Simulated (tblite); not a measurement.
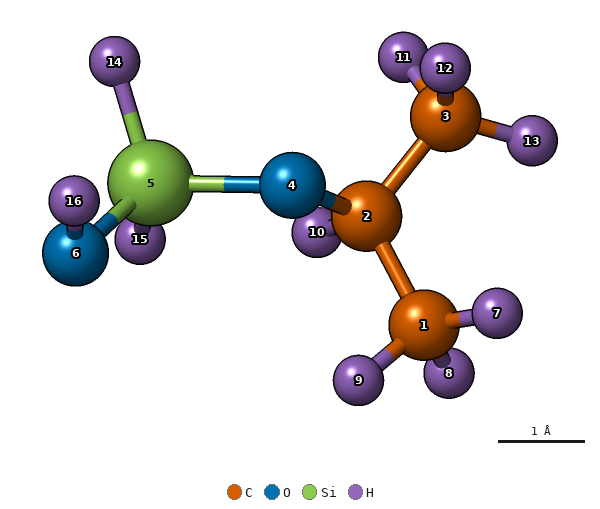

Fig. 1: The starting structure (ball-and-stick view, seen at a tilt; atoms are numbered from 1 in the order of the input). Bond lengths as drawn: C–C 1.49 Å, C–H 1.11 to 1.13 Å, C–O 1.40 Å, H–O 1.00 Å, H–Si 1.46 to 1.48 Å and O–Si 1.72 to 1.74 Å.

Geometry relaxation of C3H10O2Si (part 1 of 2)

- system: C3H10O2Si, SMILES CC(C)O[SiH2]O
- method: GFN2-xTB geometry optimisation, gas phase (tblite 0.8.0)

It belongs to a series of runs on one base structure; here: H on Si replaced by OiPr.

### Input
```
{"job": {"kind": "relax", "xc": "GFN2-xTB", "basis": "xTB"}, "charge": 0, "multiplicity": 1}
C     -1.320500    -1.264000    -0.164600
C     -0.654000     0.036300     0.145500
C     -1.428200     1.245700    -0.268000
O      0.531800     0.081100    -0.594100
Si     1.922400     0.165300     0.441000
O      3.030900    -0.977700    -0.209200
H     -1.883300    -1.269900    -1.128800
H     -1.954200    -1.558700     0.704700
H     -0.522600    -2.051400    -0.229500
H     -0.433900     0.066200     1.250500
H     -1.110100     2.076900     0.419800
H     -1.051400     1.547500    -1.266600
H     -2.523700     1.107000    -0.224300
H      2.469500     1.540400     0.355700
H      1.548500    -0.146000     1.816600
H      3.371200    -0.589700    -1.060000
```

The first line tells a small driver script what to run in tblite; the rest is the geometry in Å.

Launched with:
```bash
OMP_NUM_THREADS=1 python <driver script> task.json out
```

### Log
```
step      E/eV     max force
  0    -583.91176    3.504
  1    -584.32963    1.916
  2    -584.46289    1.199
  3    -584.50460    0.753
  4    -584.55609    0.550
  5    -584.57228    0.517
  6    -584.64945    0.403
  7    -584.66475    0.295
  8    -584.68203    0.324
  9    -584.70209    0.413
 10    -584.71977    0.388
 11    -584.73178    0.255
 12    -584.73917    0.256
 13    -584.74654    0.281
 14    -584.75681    0.341
 15    -584.76456    0.228
 16    -584.76819    0.133
 17    -584.77167    0.168
 18    -584.77617    0.248
 19    -584.78233    0.286
 20    -584.79036    0.275
 21    -584.79811    0.173
 22    -584.80239    0.151
 23    -584.80520    0.135
 24    -584.80882    0.152
 25    -584.81361    0.174
 26    -584.81896    0.165
 27    -584.82393    0.228
 28    -584.82793    0.243
 29    -584.83211    0.220
 30    -584.83723    0.290
 31    -584.84393    0.240
 32    -584.85123    0.217
 33    -584.85879    0.204
 34    -584.86285    0.178
 35    -584.86696    0.205
 36    -584.86962    0.157
 37    -584.87400    0.147
 38    -584.87631    0.212
 39    -584.88195    0.299
 40    -584.88623    0.254
 41    -584.89083    0.195
 42    -584.89409    0.200
 43    -584.89717    0.151
 44    -584.90004    0.132
 45    -584.90351    0.146
 46    -584.90546    0.158
 47    -584.90773    0.112
 48    -584.90905    0.111
 49    -584.91012    0.087
 50    -584.91080    0.113
 51    -584.91151    0.067
 52    -584.91224    0.074
 53    -584.91333    0.070
 54    -584.91441    0.085
 55    -584.91575    0.095
 56    -584.91674    0.091
 57    -584.91743    0.073
 58    -584.91806    0.059
 59    -584.91885    0.104
 60    -584.91978    0.063
 61    -584.92057    0.056
 62    -584.92103    0.047
 63    -584.92139    0.044
 64    -584.92185    0.042
 65    -584.92215    0.035
 66    -584.92232    0.034
 67    -584.92241    0.022
 68    -584.92249    0.023
 69    -584.92256    0.031
 70    -584.92262    0.033
 71    -584.92268    0.033
 72    -584.92276    0.031
 73    -584.92286    0.027
 74    -584.92295    0.027
 75    -584.92304    0.020
 76    -584.92312    0.019
 77    -584.92320    0.022
 78    -584.92329    0.029
 79    -584.92339    0.033
 80    -584.92349    0.032
 81    -584.92357    0.027
 82    -584.92365    0.033
 83    -584.92374    0.021
 84    -584.92384    0.018
 85    -584.92391    0.021
 86    -584.92402    0.028
 87    -584.92411    0.023
 88    -584.92419    0.018
 89    -584.92422    0.014
 90    -584.92424    0.014
 91    -584.92427    0.011
 92    -584.92429    0.023
 93    -584.92431    0.012
 94    -584.92432    0.009
```

### Trajectory as extended XYZ (Å, eV, eV/Å), 30 of the 95 frames kept, from step=0 to step=94
```
16
Properties=species:S:1:pos:R:3:forces:R:3 step=0 energy=-583.91176
C    -1.3205   -1.2640   -0.1646   -0.4320  -1.9070   0.1550
C    -0.6540    0.0363    0.1455    0.0230  -0.0790   0.3340
C    -1.4282    1.2457   -0.2680   -0.1650   1.7730   0.3460
O     0.5318    0.0811   -0.5941    2.7860   0.0340   2.1250
Si    1.9224    0.1653    0.4410    0.1430  -0.9830  -2.2820
O     3.0309   -0.9777   -0.2092   -0.8160   2.4270  -0.4770
H    -1.8833   -1.2699   -1.1288    0.3910   0.1000   0.9080
H    -1.9542   -1.5587    0.7047    0.0570   0.1880  -0.9110
H    -0.5226   -2.0514   -0.2295   -0.6870   0.6260  -0.0590
H    -0.4339    0.0662    1.2505   -0.4330  -0.0020  -0.8260
H    -1.1101    2.0769    0.4198   -0.6240  -0.5070  -0.6180
H    -1.0514    1.5475   -1.2666   -0.7130  -0.2840   0.4130
H    -2.5237    1.1070   -0.2243    0.6890   0.1840  -0.1420
H     2.4695    1.5404    0.3557   -0.1290  -0.3750  -0.0390
H     1.5485   -0.1460    1.8166    0.2990  -0.2480  -0.1870
H     3.3712   -0.5897   -1.0600   -0.3880  -0.9460   1.2600
16
Properties=species:S:1:pos:R:3:forces:R:3 step=3 energy=-584.50460
C    -1.3253   -1.3006   -0.1610    0.1130   0.2290   0.0420
C    -0.6510    0.0331    0.1442    0.0170  -0.0020  -0.0110
C    -1.4251    1.2791   -0.2615    0.1420  -0.1830   0.0110
O     0.6016    0.0759   -0.5105   -0.2580  -0.1750   0.2670
Si    1.9353    0.1504    0.3906    0.1670   0.4660   0.5670
O     3.0007   -0.9023   -0.2095    0.1440   0.0140   0.1230
H    -1.8728   -1.2687   -1.0969   -0.0760  -0.0250   0.0250
H    -1.9641   -1.5579    0.6755   -0.2810  -0.0830  -0.1390
H    -0.5402   -2.0420   -0.2333    0.0390  -0.2090  -0.0500
H    -0.4544    0.0658    1.2227   -0.2730  -0.0070   0.0130
H    -1.1331    2.0766    0.4078   -0.1660   0.2740   0.0500
H    -1.0839    1.5406   -1.2570   -0.3020   0.0630  -0.1860
H    -2.4987    1.1172   -0.2301    0.0740   0.0870  -0.0290
H     2.4630    1.5199    0.3528    0.0060  -0.0430  -0.0630
H     1.5706   -0.1577    1.7921    0.4050  -0.1970  -0.3590
H     3.3700   -0.6204   -1.0373    0.2480  -0.2080  -0.2610
16
Properties=species:S:1:pos:R:3:forces:R:3 step=6 energy=-584.64945
C    -1.3254   -1.3025   -0.1610   -0.2310  -0.0950  -0.0510
C    -0.6575    0.0339    0.1638    0.0370  -0.0040   0.0090
C    -1.4127    1.2888   -0.2669   -0.2360   0.0970  -0.0430
O     0.6156    0.0385   -0.4335   -0.0790   0.0880   0.0900
Si    1.9776    0.2006    0.4233    0.1460  -0.0400  -0.2850
O     3.0405   -0.8508   -0.1986    0.2020   0.0670   0.0300
H    -1.8838   -1.2700   -1.0904    0.0960   0.0660  -0.1890
H    -2.0267   -1.5734    0.6278    0.0860  -0.0030  -0.0180
H    -0.5518   -2.0731   -0.2413   -0.2210   0.2010   0.0750
H    -0.5321    0.0665    1.2529   -0.0340   0.0480   0.0720
H    -1.1783    2.1253    0.3981    0.0970  -0.1500  -0.2570
H    -1.1624    1.5522   -1.2946    0.1260  -0.0440   0.1290
H    -2.4836    1.1327   -0.2318   -0.1880  -0.1120   0.1100
H     2.4836    1.5661    0.3342   -0.0210   0.0750   0.0070
H     1.6755   -0.2310    1.7686    0.2500  -0.1280   0.2890
H     3.4142   -0.6947   -1.0620   -0.0320  -0.0660   0.0310
16
Properties=species:S:1:pos:R:3:forces:R:3 step=10 energy=-584.71977
C    -1.3620   -1.2956   -0.1751    0.0850   0.1940  -0.0100
C    -0.6786    0.0365    0.1851   -0.1180   0.0250  -0.0010
C    -1.4463    1.2873   -0.2775    0.0660  -0.1850   0.0450
O     0.6152    0.0344   -0.3696    0.0220   0.0980   0.0240
Si    2.0215    0.2179    0.4220   -0.1430  -0.0740   0.3170
O     3.1179   -0.8060   -0.1834    0.0740   0.0370  -0.0600
H    -1.8738   -1.2541   -1.1320    0.0240   0.1040  -0.0260
H    -2.0643   -1.5852    0.5991   -0.1380   0.0880  -0.0080
H    -0.5976   -2.0629   -0.2319    0.0800  -0.0560  -0.0070
H    -0.5931    0.0767    1.2840    0.0060  -0.0060  -0.1190
H    -1.1856    2.1375    0.3455    0.0380   0.0200   0.0570
H    -1.1892    1.5472   -1.3013   -0.0060  -0.2020  -0.0420
H    -2.5171    1.1190   -0.2088   -0.0050  -0.0130   0.0150
H     2.4920    1.6134    0.3225   -0.1410  -0.2360   0.0220
H     1.8140   -0.2971    1.7903    0.2410   0.1850  -0.2420
H     3.4393   -0.7603   -1.0802   -0.0870   0.0210   0.0360
16
Properties=species:S:1:pos:R:3:forces:R:3 step=13 energy=-584.74654
C    -1.3716   -1.2812   -0.1817    0.0290  -0.1260  -0.0050
C    -0.6915    0.0389    0.1909    0.1080  -0.0160   0.0490
C    -1.4575    1.2746   -0.2770    0.0280   0.1130  -0.0160
O     0.6148    0.0472   -0.3391   -0.0310  -0.0010  -0.1000
Si    2.0281    0.2131    0.4390   -0.0040  -0.0550  -0.1830
O     3.1494   -0.7811   -0.1771   -0.0370  -0.0070  -0.0100
H    -1.8629   -1.2333   -1.1509    0.0180   0.0840   0.0420
H    -2.0889   -1.5755    0.5837   -0.0620   0.1500  -0.1370
H    -0.6117   -2.0571   -0.2276    0.0440  -0.0210  -0.0110
H    -0.6133    0.0803    1.2822   -0.0130  -0.0300   0.1420
H    -1.1818    2.1368    0.3265   -0.0250  -0.0180   0.0500
H    -1.1966    1.5169   -1.3037   -0.0790  -0.1810  -0.0930
H    -2.5305    1.1106   -0.1968    0.0860   0.0230  -0.0060
H     2.4748    1.5995    0.3224   -0.0500   0.0410   0.0210
H     1.8952   -0.3018    1.7830    0.0850  -0.0170   0.2670
H     3.4364   -0.7788   -1.0854   -0.0990   0.0610  -0.0070
16
Properties=species:S:1:pos:R:3:forces:R:3 step=16 energy=-584.76819
C    -1.3739   -1.2765   -0.1896   -0.0010   0.0340  -0.0090
C    -0.6947    0.0396    0.2063    0.0380  -0.0260   0.0190
C    -1.4608    1.2706   -0.2790    0.0070  -0.0470   0.0100
O     0.6118    0.0560   -0.3205    0.0300  -0.1120   0.0510
Si    2.0332    0.2021    0.4460    0.0690   0.0450   0.0060
O     3.1799   -0.7574   -0.1750   -0.1000  -0.0720  -0.0070
H    -1.8494   -1.1999   -1.1648    0.0930   0.0100  -0.0220
H    -2.1292   -1.5450    0.5465    0.0170   0.0220  -0.0580
H    -0.6186   -2.0598   -0.2255   -0.0900   0.0120   0.0200
H    -0.6390    0.0789    1.3022    0.0650  -0.0330   0.0240
H    -1.1835    2.1395    0.3148    0.0200   0.0030  -0.1110
H    -1.2209    1.4598   -1.3231   -0.0180  -0.0150   0.0300
H    -2.5312    1.1068   -0.1853    0.0100   0.0150   0.0320
H     2.4510    1.5956    0.3242   -0.0240   0.0910   0.0210
H     1.9975   -0.3089    1.8054   -0.0450   0.0150   0.0930
H     3.4203   -0.7925   -1.0942   -0.0690   0.0600  -0.0970
16
Properties=species:S:1:pos:R:3:forces:R:3 step=19 energy=-584.78233
C    -1.3689   -1.2696   -0.1932   -0.0070   0.0640  -0.0030
C    -0.6833    0.0345    0.2147   -0.0350   0.0150   0.0030
C    -1.4550    1.2602   -0.2767    0.0450  -0.0620   0.0110
O     0.6166    0.0402   -0.3227    0.1370  -0.0500   0.1470
Si    2.0356    0.1991    0.4503   -0.0320   0.0460   0.2800
O     3.1602   -0.7758   -0.1846   -0.0300   0.0050  -0.1250
H    -1.8251   -1.1828   -1.1728    0.0410   0.0180  -0.1300
H    -2.1369   -1.5216    0.5262   -0.1310  -0.0660   0.0750
H    -0.6288   -2.0612   -0.2208    0.0180  -0.1020   0.0350
H    -0.6203    0.0689    1.3129    0.0340  -0.0120  -0.0710
H    -1.1739    2.1368    0.2974    0.0720   0.0900  -0.0510
H    -1.2255    1.4276   -1.3253    0.0110   0.0200  -0.0200
H    -2.5253    1.1082   -0.1759   -0.0220  -0.0470   0.0650
H     2.4325    1.6047    0.3332   -0.0020  -0.0250   0.0110
H     2.0037   -0.2916    1.8369   -0.0340   0.0900  -0.2480
H     3.3868   -0.7686   -1.1109   -0.0650   0.0130   0.0210
16
Properties=species:S:1:pos:R:3:forces:R:3 step=23 energy=-584.80520
C    -1.3782   -1.2560   -0.2061   -0.0110  -0.0640  -0.0050
C    -0.6737    0.0259    0.2384   -0.0360  -0.0240   0.0030
C    -1.4471    1.2419   -0.2763    0.0380   0.0390  -0.0170
O     0.6418    0.0032   -0.2557   -0.1040   0.0180  -0.0360
Si    2.0632    0.2095    0.4927   -0.0380   0.0230  -0.1270
O     3.1497   -0.7648   -0.2099    0.0280   0.0780   0.0410
H    -1.7657   -1.1378   -1.2158    0.0310  -0.0540   0.0130
H    -2.1986   -1.4872    0.4691   -0.0050  -0.0040  -0.0630
H    -0.6672   -2.0779   -0.2024   -0.0310  -0.0330   0.0530
H    -0.6229    0.0537    1.3341   -0.0900   0.0130   0.0320
H    -1.1522    2.1540    0.2347    0.1010  -0.0040  -0.0050
H    -1.2573    1.3576   -1.3403    0.0340   0.0180  -0.0190
H    -2.5178    1.0982   -0.1360    0.1020  -0.0350   0.0770
H     2.3984    1.6261    0.3470    0.0830   0.0060   0.0350
H     2.0947   -0.2793    1.8606   -0.0330  -0.0040   0.0590
H     3.3252   -0.7581   -1.1456   -0.0690   0.0260  -0.0410
16
Properties=species:S:1:pos:R:3:forces:R:3 step=26 energy=-584.81896
C    -1.3873   -1.2645   -0.2136    0.0730   0.1290   0.0250
C    -0.6795    0.0166    0.2507    0.0250   0.0000  -0.0070
C    -1.4297    1.2427   -0.2804    0.0150  -0.1410   0.0610
O     0.6386   -0.0136   -0.2228    0.0270  -0.0310  -0.1000
Si    2.0661    0.2213    0.5006   -0.0360   0.0310  -0.0070
O     3.1511   -0.7350   -0.2243    0.0520   0.0350   0.0760
H    -1.7273   -1.1306   -1.2392    0.0190  -0.1230   0.0420
H    -2.2389   -1.4765    0.4280   -0.0010  -0.0010  -0.0670
H    -0.6923   -2.1014   -0.1777   -0.0590   0.0490   0.0380
H    -0.6486    0.0490    1.3495   -0.0950  -0.0140  -0.0360
H    -1.1126    2.1662    0.2008    0.0650  -0.1180  -0.0070
H    -1.2659    1.3305   -1.3533   -0.0020  -0.0060   0.0630
H    -2.4889    1.0839   -0.0939   -0.0250   0.1620  -0.0170
H     2.4052    1.6385    0.3626    0.0240   0.0030   0.0160
H     2.1280   -0.2699    1.8680   -0.0390   0.0070   0.0470
H     3.2745   -0.7482   -1.1664   -0.0430   0.0160  -0.1260
16
Properties=species:S:1:pos:R:3:forces:R:3 step=29 energy=-584.83211
C    -1.3831   -1.2640   -0.2148   -0.0500  -0.0710  -0.0050
C    -0.6727    0.0050    0.2547    0.0230  -0.0220  -0.0310
C    -1.4063    1.2302   -0.2757   -0.0420   0.0440  -0.0090
O     0.6389   -0.0336   -0.2299    0.0750  -0.0090   0.0180
Si    2.0549    0.2288    0.5032    0.0690  -0.0120   0.1100
O     3.1347   -0.7212   -0.2406    0.0760   0.0880  -0.1210
H    -1.6865   -1.1458   -1.2511    0.0000  -0.0620  -0.0510
H    -2.2600   -1.4627    0.3928   -0.0640   0.0330   0.0090
H    -0.7136   -2.1163   -0.1477    0.0520   0.0020   0.0550
H    -0.6579    0.0388    1.3533    0.0270  -0.0350  -0.0210
H    -1.0561    2.1533    0.1783    0.0590  -0.0560   0.0770
H    -1.2584    1.3068   -1.3506   -0.0490  -0.0440   0.0030
H    -2.4609    1.0950   -0.0597   -0.1040   0.1880  -0.0480
H     2.4131    1.6436    0.3847   -0.0310   0.0100  -0.0180
H     2.1004   -0.2381    1.8846   -0.0210  -0.0150  -0.0520
H     3.2061   -0.7108   -1.1930   -0.0200  -0.0380   0.0830
16
Properties=species:S:1:pos:R:3:forces:R:3 step=32 energy=-584.85123
C    -1.3945   -1.2688   -0.2232   -0.0560  -0.1740  -0.0670
C    -0.6716   -0.0137    0.2628   -0.1490  -0.0350  -0.0030
C    -1.3907    1.2163   -0.2717   -0.0290   0.1470  -0.0540
O     0.6541   -0.0633   -0.1963   -0.1580   0.0070   0.1490
Si    2.0698    0.2445    0.5275    0.0100  -0.0220  -0.1270
O     3.1596   -0.6511   -0.2709    0.0320   0.0350  -0.1610
H    -1.6262   -1.1724   -1.2819    0.0380  -0.0300  -0.0090
H    -2.3248   -1.4351    0.3195    0.1160   0.0980   0.0000
H    -0.7520   -2.1343   -0.0938    0.0150  -0.0530   0.0590
H    -0.7033    0.0210    1.3615    0.2000  -0.0700  -0.0190
H    -0.9766    2.1293    0.1451    0.0430   0.0230   0.0470
H    -1.2826    1.2531   -1.3522   -0.0390   0.0210  -0.0420
H    -2.4472    1.1509   -0.0166    0.0680   0.0710  -0.0310
H     2.4149    1.6605    0.4063   -0.0840   0.0660   0.0080
H     2.1402   -0.2275    1.8986   -0.0050  -0.0630   0.0710
H     3.1233   -0.7005   -1.2262   -0.0020  -0.0210   0.1770
16
Properties=species:S:1:pos:R:3:forces:R:3 step=36 energy=-584.86962
C    -1.4024   -1.2938   -0.2352    0.0520   0.0770   0.0200
C    -0.6881   -0.0360    0.2648    0.0520   0.0190   0.0240
C    -1.3701    1.2196   -0.2717    0.0350  -0.0380   0.0150
O     0.6490   -0.0932   -0.1580    0.0250   0.0110  -0.0860
Si    2.0728    0.2596    0.5328   -0.0960   0.0070   0.0530
O     3.1746   -0.5804   -0.3097   -0.0390   0.0330   0.0840
H    -1.5660   -1.2197   -1.3078    0.0410  -0.0570   0.0020
H    -2.3633   -1.4049    0.2600    0.0240  -0.0100   0.0050
H    -0.7834   -2.1639   -0.0312   -0.0620  -0.0110   0.0120
H    -0.7135   -0.0089    1.3621    0.0140  -0.0530   0.0450
H    -0.8872    2.1083    0.1269    0.0060   0.0030  -0.0560
H    -1.3029    1.2246   -1.3570    0.0130   0.0880   0.0060
H    -2.4180    1.2209    0.0182    0.0280   0.0210   0.0020
H     2.4100    1.6838    0.4303   -0.1560  -0.0070   0.0110
H     2.1385   -0.2196    1.9107    0.0460  -0.0210  -0.0640
H     3.0424   -0.6874   -1.2466    0.0170  -0.0620  -0.0730
16
Properties=species:S:1:pos:R:3:forces:R:3 step=39 energy=-584.88195
C    -1.3962   -1.2951   -0.2399   -0.0890  -0.1050   0.0200
C    -0.6834   -0.0467    0.2719    0.0330  -0.0190  -0.0490
C    -1.3503    1.2154   -0.2687   -0.0070   0.0810   0.0180
O     0.6484   -0.1111   -0.1545    0.0330  -0.0100  -0.1110
Si    2.0569    0.2663    0.5431    0.0840   0.0010  -0.0460
O     3.1621   -0.5408   -0.3282   -0.0540  -0.0130  -0.2260
H    -1.5118   -1.2513   -1.3221    0.0300   0.0150   0.0730
H    -2.3758   -1.3766    0.2221   -0.0480  -0.0030  -0.0360
H    -0.8181   -2.1822    0.0087    0.0090   0.0270   0.0180
H    -0.6982   -0.0436    1.3724   -0.0770   0.0620  -0.0550
H    -0.8333    2.0974    0.0990    0.0330   0.0200   0.0020
H    -1.3124    1.2171   -1.3570    0.0520  -0.0140   0.0540
H    -2.3920    1.2662    0.0388    0.0300  -0.0560   0.0460
H     2.3505    1.6972    0.4500   -0.1110   0.0540   0.0210
H     2.1531   -0.2166    1.9153    0.0250  -0.0480  -0.0230
H     2.9929   -0.6865   -1.2622    0.0590   0.0070   0.2930
16
Properties=species:S:1:pos:R:3:forces:R:3 step=42 energy=-584.89409
C    -1.4037   -1.3096   -0.2402    0.0240   0.0910   0.0290
C    -0.6850   -0.0567    0.2687   -0.0560   0.0110  -0.0590
C    -1.3337    1.2251   -0.2640    0.0450  -0.0760   0.0080
O     0.6464   -0.1180   -0.1650   -0.0360  -0.1200   0.0610
Si    2.0477    0.2756    0.5426   -0.0380   0.0300  -0.0400
O     3.1681   -0.4753   -0.3486    0.1600  -0.0140   0.1190
H    -1.4639   -1.2938   -1.3255   -0.0310   0.0310   0.0060
H    -2.4019   -1.3602    0.1834   -0.0500   0.0040  -0.0520
H    -0.8515   -2.1978    0.0548    0.0270   0.0080   0.0480
H    -0.7164   -0.0642    1.3721    0.0450   0.1080  -0.1470
H    -0.7756    2.0925    0.0789   -0.0080  -0.0150   0.0680
H    -1.3154    1.2251   -1.3522    0.0210  -0.0610   0.0200
H    -2.3657    1.3065    0.0656    0.0210  -0.0340   0.0530
H     2.2710    1.7162    0.4687   -0.0420   0.1110   0.0470
H     2.1970   -0.2425    1.8966   -0.0390  -0.0220   0.0050
H     2.9749   -0.7139   -1.2474   -0.0430  -0.0510  -0.1660
16
Properties=species:S:1:pos:R:3:forces:R:3 step=45 energy=-584.90351
C    -1.4085   -1.3159   -0.2410   -0.0430   0.0110  -0.0030
C    -0.6866   -0.0676    0.2630    0.0570  -0.0140   0.0420
C    -1.3127    1.2225   -0.2590   -0.0070  -0.0120  -0.0900
O     0.6490   -0.1506   -0.1542    0.0310  -0.0590  -0.0140
Si    2.0453    0.2883    0.5408   -0.0090  -0.0090   0.0010
O     3.1717   -0.4361   -0.3731    0.0050   0.0580   0.0470
H    -1.4234   -1.3183   -1.3269   -0.0290  -0.0040  -0.0480
H    -2.4290   -1.3442    0.1354    0.0480   0.0160  -0.0350
H    -0.8794   -2.2064    0.0955   -0.0380   0.0680   0.0110
H    -0.7239   -0.0672    1.3583    0.0460   0.0590   0.1250
H    -0.7260    2.0790    0.0646   -0.0070  -0.0380   0.0540
H    -1.3184    1.2079   -1.3459   -0.0140   0.0040  -0.0350
H    -2.3332    1.3324    0.0982    0.0210  -0.0400   0.0200
H     2.2323    1.7422    0.4927   -0.0470  -0.0380   0.0220
H     2.2021   -0.2444    1.8937   -0.0260   0.0240  -0.0620
H     2.9331   -0.7128   -1.2535    0.0130  -0.0280  -0.0360
```

Run time: the GFN2-xTB geometry optimisation behind this (16 atoms in its input) took 0.89 s (wall time) on one thread of Arm Neoverse N1, with a peak memory of 0.18 GiB. The host was shared, so the time is rough.
